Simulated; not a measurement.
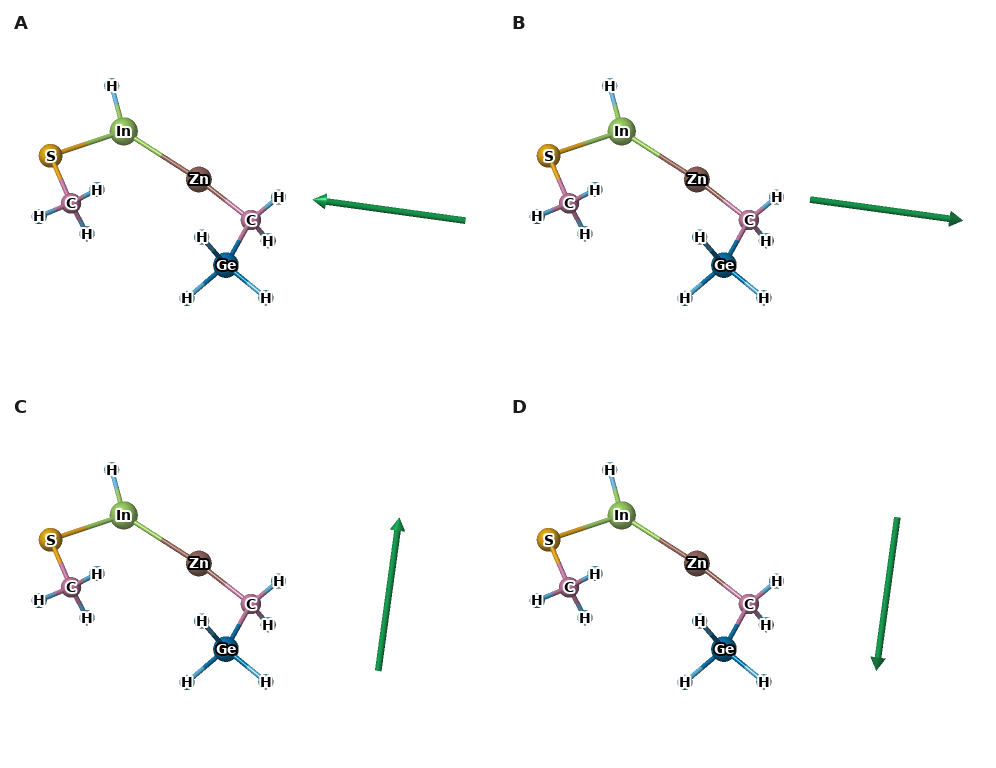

The same molecule four times, each with an arrow. The computed structure is the end point of a PBE0-D4/def2-TZVP optimisation. No frequency run is at hand to confirm it as a minimum. Properties computed with RKS PBE0-D4/def2-TZVP, core potentials on In.

> Which arrow points along the dipole moment, from the negative to the positive end?

B. The dipole moment is 2.85 D.

The PBE0-D4/def2-TZVP relaxation behind this (15 atoms in its input) needed 3.2 min of wall time on one NVIDIA H100 GPU, with 2 threads of AMD EPYC 7R13. The host and GPU were shared, and the program was a development build.
